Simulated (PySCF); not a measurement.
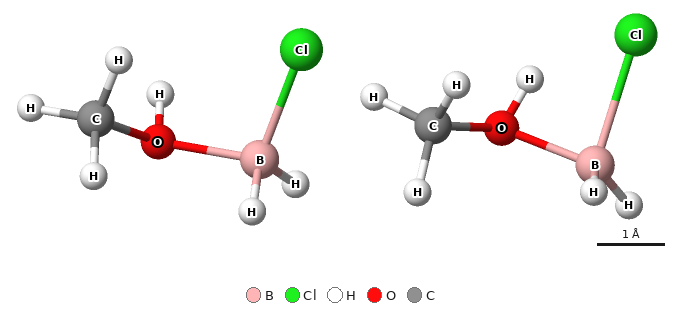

Two geometries of CH₆BClO (started from a transition state, displaced along its imaginary mode), drawn at one scale. One is the start of a relaxation, the other its converged end. The picture is a ball-and-stick view, seen at a tilt.

Computed with RKS PBE0-D4/def2-TZVP, density fitting (PySCF). 

> Which of the two is the end point?

The left one is the relaxed one. The energy falls by 125.2 kJ/mol in 33 geometry steps. The largest move after the best rigid fit is that of an H atom, 0.76 Å. Largest moves by element: H 0.76 Å, Cl 0.75 Å, O 0.21 Å, B 0.11 Å, C 0.11 Å. Among the contacts that change: Cl–H 1.771 → 2.787 Å, B–Cl 2.056 → 1.850 Å, H–O 0.852 → 0.966 Å, B–O 1.577 → 1.614 Å. Bond angles that change, for instance: B–O–H 83.3° → 106.9°, Cl–B–O 84.9° → 105.0°, H–B–O 111.7° → 103.9°. Groups turn about B–O by about 45°.

Run time: the PBE0-D4/def2-TZVP run behind this (10 atoms in its input) took 5.8 min of wall time on 4 threads of Arm Neoverse V1. The host was shared with other jobs.
